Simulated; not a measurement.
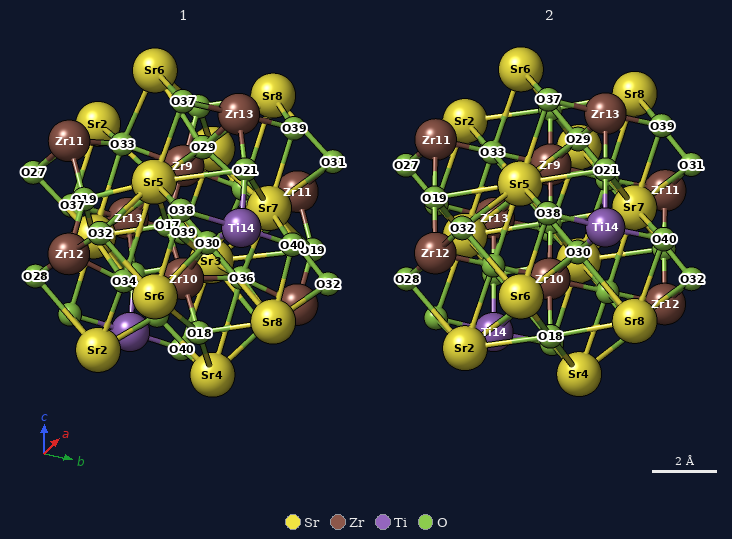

Two geometries of crystalline Sr$_{8}$Zr$_{5}$Ti$_{3}$O$_{24}$ (a generated structure, set up in P1), drawn at one scale. One is the start of a relaxation, the other its converged end. A ball-and-stick model of the atoms within 5.0 Å of the atom that moves most (axes of the cell of the calculation (origin shifted)), seen from a free direction.

Computed with DFT, PBEsol, PAW, plane waves. (plane-wave cutoff 420 eV; k-point mesh 1 × 1 × 1; mesh shifted by (0.25, 0.25, 0.25); no spin polarisation; cell relaxed at fixed shape; force threshold 0.03 eV/Å; at most 80 steps)

Which one is relaxed?

Structure 1 is the relaxed one. An O atom moves most relative to the cell: 0.55 Å along [−1 −1 0]. By element the largest moves are O 0.55 Å, Sr 0.19 Å, Ti 0.15 Å, Zr 0.06 Å. The drawn cell changes as follows: a = b = c 8.079 → 8.038 Å (−0.5 %); the volume changes by −1.5 %. Some distances before and after: O–Sr 2.827 → 3.458 Å, O–Sr 2.877 → 3.478 Å, O–Sr 2.870 → 3.436 Å, O–Sr 2.808 → 3.368 Å. Among the angles between lasting bonds that change: Zr–O–Zr 178.8° → 150.6°, Zr–O–Zr 178.0° → 151.1°, Zr–O–Zr 176.8° → 150.3°. The space group stays P1 (No. 1). Over 12 geometry steps the energy falls by 3.159 eV per cell of the calculation. The largest force component goes from 3 to 0.0081 eV/Å. The pressure goes from 1.96 to 0.00 GPa.

Timing: the run behind this (40 atoms in its input) took 12 s on one NVIDIA GB300 GPU, with 8 threads of Arm Neoverse V2. Command: `dft run in.yaml --threads 8 --pin off --max-ram 118750MiB --runs-dir r --events-out ev --progress --plain --backend cuda --devices 0,`. The host was shared, so the time is rough. The program was a development build.
